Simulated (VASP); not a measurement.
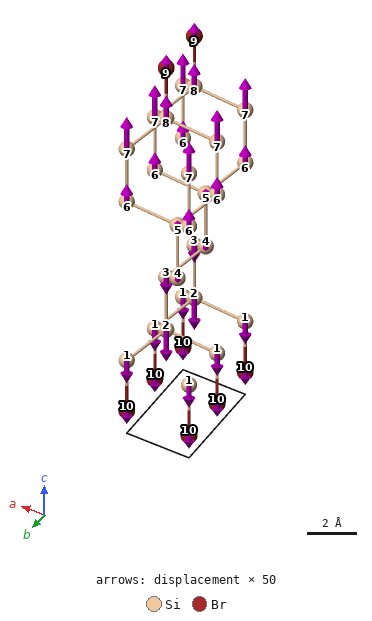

A relaxation of a slab of composition Si4Br. The starting structure is drawn; purple arrows show the displacements, 50 times their true length.

A ball-and-stick model of the 1 × 2 repeat of the cell, outlined in the plane, without the vacuum, seen from a free direction.

The run lets the atoms move in a fixed cell.

The calculation used Kohn-Sham DFT of a periodic cell, PBE, VASP PAW PBE potentials, recommended (VASP 6.6.1).

Input file:
```
  PREC = Accurate
  ENCUT = 520
  EDIFF = 1E-6
  ISMEAR = 0
  SIGMA = 0.03
  LREAL = False
  LASPH = True
  NELM = 120
  ALGO = Normal
  ISIF = 2
  LWAVE = False
  LCHARG = False
  LDIPOL = True
  IDIPOL = 3
  DIPOL = 0.5 0.5 0.500
  GGA = PE
  IBRION = 2
  NSW = 90
  EDIFFG = -0.01
  KPAR = 4
```

Command:
```bash
cat potpaw_PBE.64/Si/POTCAR potpaw_PBE.64/Br/POTCAR > POTCAR
mpirun -np 4 vasp_std > vasp.out
```

Q: Atoms of which element are displaced furthest, and by how much?

A: Silicon: up to 0.029 Å, against 0.012 Å for bromine.

Q: What happened in the run?

A: The energy falls by 4.9 meV per cell of the calculation in 14 geometry steps. The largest force component goes from 0.18 to 0.009 eV/Å. The largest moves relative to the layer's centre, 0.029 Å, are those of Si2 and Si7. Si7 goes along the normal (+c). By element the largest moves are Si 0.029 Å, Br 0.012 Å. The lattice vectors keep their values. Near-neighbour distances that change, for instance: Si2–Si3 2.356 → 2.368 Å, Si1–Br10 2.250 → 2.241 Å.

Timing: the PBE relaxation behind this (10 atoms in its input) took 5.9 min on 4 MPI ranks of Intel Xeon Platinum 8488C (Sapphire Rapids). The host was shared with other jobs, which can slow a run.
